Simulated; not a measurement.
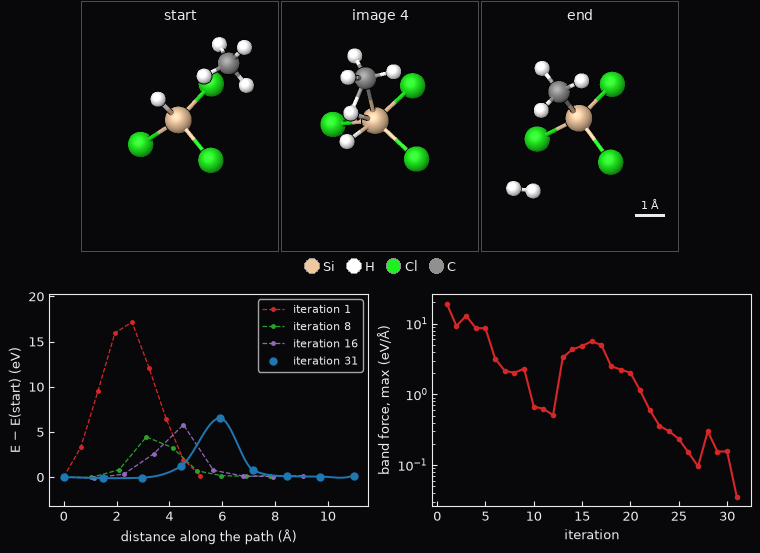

A search for the minimum-energy path of CH5Cl3Si, made up at the start of SiHCl₃ and CH₄ by the nudged elastic band. Images are numbered from 0 (start) to 8 (end). The plot follows the band through its iterations. Style: ball-and-stick. Shown from a free direction.

Level of theory: RHF/STO-3G. Set-up: 7 movable images; climbing image.

**How did the profile develop, and is the result final?**

The run is converged, with reservations. The band converged in 31 iterations. The largest component of the band force went from 19 to 0.036 eV/Å. The climbing image converged on the top of the path. The largest force component is 2.24 eV/Å at the start and 1.39 eV/Å at the end; unless such forces sit on atoms held in place, that end is no minimum, and the barrier measured from it can be far off. The first iteration put the highest image at 17.17 eV. Forward barrier 6.54 eV, backward barrier 6.36 eV, with image 4 at the top; the reaction energy is +0.18 eV. Image 1 lies below both ends, at −0.12 eV, so an end isn't at the bottom of its valley.

Limits of the set-up: the start holds two separate molecules, 2.9 Å apart at their closest, whose relative position is a soft coordinate and is computed without a dispersion correction; Hartree-Fock leaves out electron correlation; STO-3G is a minimal basis, so the numbers are rough.

The run took 3.4 min on 8 threads of Intel Xeon @ 2.50GHz, with other jobs on the host.
